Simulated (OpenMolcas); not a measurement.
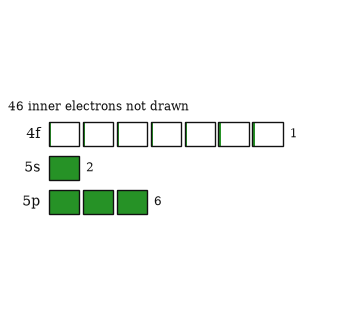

Figure 1. The outer shells of the leading configuration of the lowest level: a box for each of the 2l + 1 orbitals, shaded by the share of the shell that is filled, with the electron count at the right.

**Ce³⁺ complex: multiconfigurational calculation**

Ce³⁺ with 8 ligands (F; cube, 2.366 Å), embedded in CaF2 by model potentials and point charges, whose field is part of the energies. Computed at this level: state-averaged SS-CASPT2, IPEA shift 0.25, imaginary shift 0.1 hartree, closed shells 5s 5p of the metal and the valence shells of the ligands correlated, active space 1 electron in the shell 4f, basis ANO-RCC-VDZP on the metal and ANO-RCC-VDZP on the ligands, DKH2 scalar Hamiltonian, spin-orbit coupling by RASSI with atomic mean-field integrals (OpenMolcas).

**Key numbers**

- outcome: converged
- energy of the lowest spin-free term: −9653.70295 hartree
- energy of the lowest spin-orbit level: −9653.70870 hartree
- CASPT2 correlation energy: −1.8347 hartree
- largest spread among components of a term: 91.5 cm⁻¹
- lowest reference weight: 0.696
- hardware: 1 thread of Arm Neoverse V1, 24 GiB of memory available, shared host
- wall time: 61 s
- peak memory: 0.6 GiB

**Notes**

The components of ²T1, which symmetry makes degenerate, are split by 91 cm⁻¹ in CASPT2. This is an artefact; the levels of such states rest on averages and are uncertain by about as much. Caveats: the geometry is set by hand, with no relaxation.

**Input**
```
&GATEWAY
Basis set
Ce.ANO-RCC-VDZP.
Ce1 0.0 0.0 0.0 Angstrom
End of basis
Basis set
F.ANO-RCC-VDZP.
L1 1.366011 1.366011 1.366011 Angstrom
L2 1.366011 1.366011 -1.366011 Angstrom
L3 1.366011 -1.366011 1.366011 Angstrom
L4 1.366011 -1.366011 -1.366011 Angstrom
End of basis
Basis set
Ca.EMB-AIMP.Pascual.0s.0s.ECP.CaF2.
PseudoCharge
* 21 symmetry-unique lattice sites within 7.6 angstrom
End of basis
Basis set
F.EMB-AIMP.Pascual.0s.0s.ECP.CaF2.
PseudoCharge
* 40 symmetry-unique lattice sites within 7.6 angstrom
End of basis
Symmetry
XYZ
AngMom=0.0 0.0 0.0
AMFI
RICD
XField
1348 Angstrom 0
* Evjen-weighted lattice charges
&SEWARD
&RASSCF
FileOrb=start.orb
Symmetry=2
Spin=2
nActEl=1 0 0
Inactive=35 32
Ras2=0 7
CIRoot=7 7 1
SDav=7
CIMx=300
Iter=150 100
PrWF=0.3
OrbListing=Nothing
MaxOrb=0
LevShft=1.0
>>> COPY $Project.JobIph JOB001
&RASSI
NrOfJobIphs=1 7
1 2 3 4 5 6 7
IphNames
JOB001
EJob
SpinOrbit
DIPRint=1.0
SOCoupling=1000.0
Subsets=2
Property=9
'ANGMOM' 1 'ANGMOM' 2 'ANGMOM' 3 'MLTPL  1' 1 'MLTPL  1' 2 'MLTPL  1' 3
'AMFI' 1 'AMFI' 2 'AMFI' 3
SOProperty=3
'ANGMOM' 1 'ANGMOM' 2 'ANGMOM' 3
>>> COPY JOB001 $Project.JobIph
&CASPT2
Multistate=7 1 2 3 4 5 6 7
NoMult
Frozen=18 13
IPEA=0.25
Imaginary=0.1
MaxIter=60
WThr=0.0 0.3 0.05
PrWF=0.5
NoMix
```

The file start.orb holds starting orbitals from an earlier step. A driver script formed the levels outside the program, from RASSI's spin-orbit matrix and the CASPT2 energies (for multi-state variants, the effective Hamiltonian), averaged over the components of each term or state. The log and the time are those of the CASPT2 step.

Launched with:
```bash
OMP_NUM_THREADS=1 MOLCAS_MEM=2457 MOLCAS_PROJECT=a pymolcas a.inp > a.log  # once for each step of the input, in one work folder
```

**The program's output (extracts)**
```
--- CASPT2 ---
Orbital specifications:
      -----------------------

      Symmetry species                           1   2
                                                ag  au
      Frozen orbitals                           18  13
      Inactive orbitals                         17  19
      Active orbitals                            0   7
      Secondary orbitals                        57  49
      Deleted orbitals                           0   0
      Number of basis functions                 92  88
Type of calculation                        SS-CASPT2
      Fock operator                              state-specific
      IPEA shift                                 0.25
      Real shift                                 0.00
      Imaginary shift                            0.10
      The input orbitals will be transformed to quasi-canonical
Reference energy:       -9651.8682531433
      E2 (Non-variational):      -1.8335243185
      Shift correction:          -0.0012044889
      E2 (Variational):          -1.8347288075
      Total energy:           -9653.7029819508
      Residual norm:              0.0000001745
      Reference weight:           0.69638
      Contributions to the CASPT2 correlation energy
      Active & Virtual Only:          0.0000000002
      One Inactive Excited:          -0.0317686316
      Two Inactive Excited:          -1.8017556872
Reference energy:       -9651.8682531433
      E2 (Non-variational):      -1.8335758848
      Shift correction:          -0.0012050054
      E2 (Variational):          -1.8347808902
      Total energy:           -9653.7030340335
      Residual norm:              0.0000001744
      Reference weight:           0.69636
      Contributions to the CASPT2 correlation energy
      Active & Virtual Only:          0.0000000002
      One Inactive Excited:          -0.0318122793
      Two Inactive Excited:          -1.8017636058
::    CASPT2 Root  1     Total energy:  -9653.70298195
::    CASPT2 Root  2     Total energy:  -9653.70303403
::    CASPT2 Root  3     Total energy:  -9653.70284256
::    CASPT2 Root  4     Total energy:  -9653.70209038
::    CASPT2 Root  5     Total energy:  -9653.70250725
::    CASPT2 Root  6     Total energy:  -9653.70244673
::    CASPT2 Root  7     Total energy:  -9653.69021888
```

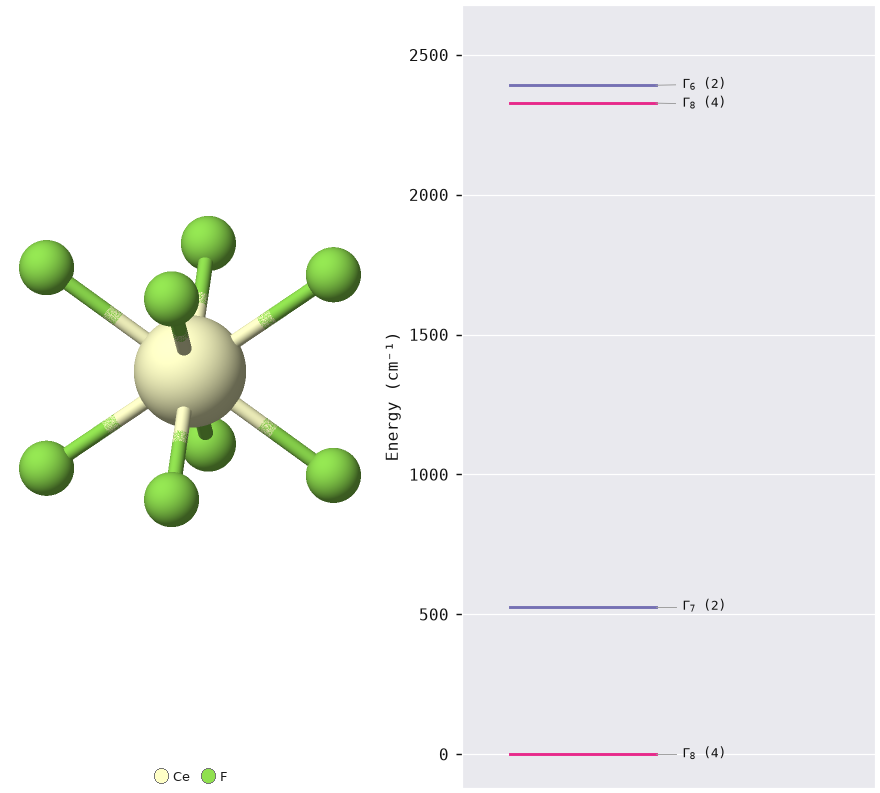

Figure 2. Ce³⁺ (4f) as a dopant in CaF₂, a cluster with its 8 nearest F⁻ at 2.366 Å (cube) embedded in model potentials and point charges; the geometry was set, not optimised, and its levels. Labels give the representation in O, Td, D4 or D3 as the site allows (double group for half-integer spin) where it could be assigned and, in brackets, the degeneracy; spin-free states, where drawn, share the zero of the spin-orbit levels. The ground level is Γ₈, 4-fold degenerate, 100 % from states of spin multiplicity 2, effective J = 2.50, with |mJ| = 1/2 the largest share (50 %). The next level lies at 527 cm⁻¹ (Γ₇). The lowest J multiplet spreads over 527 cm⁻¹.
